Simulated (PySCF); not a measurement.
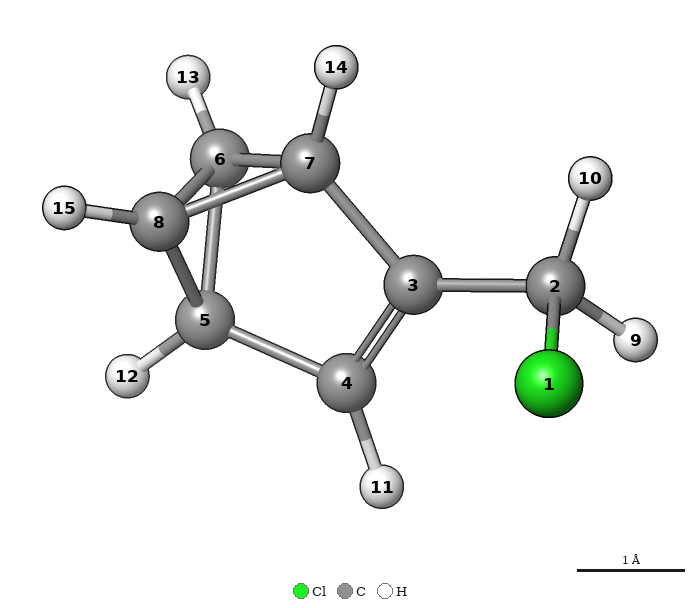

Orthographic view with a scale bar. Geometry: an image of a reaction path computed with GFN2-xTB, not a minimum.

Reconstruct the coordinates (Å) as seen: x to the right, y up, z towards the viewer, origin at the mean of the atomic positions.

```xyz
15
C7H7Cl
Cl   1.97  -1.14   2.36
C    2.03  -0.22   0.80
C    0.70  -0.21   0.15
C    0.07  -1.13  -0.59
C   -1.25  -0.54  -0.92
C   -1.11   0.97  -1.00
C   -0.27   0.93   0.26
C   -1.68   0.38   0.21
H    2.78  -0.73   0.19
H    2.35   0.78   1.06
H    0.40  -2.10  -0.90
H   -1.98  -1.07  -1.52
H   -1.41   1.73  -1.68
H   -0.02   1.82   0.81
H   -2.57   0.51   0.78
```

The PBE0/pcSseg-1 NMR shielding run behind this (15 atoms in its input) took 12 s of wall time on one thread of AMD EPYC 9R45, with a peak memory of 0.84 GiB. The host was shared with other jobs.
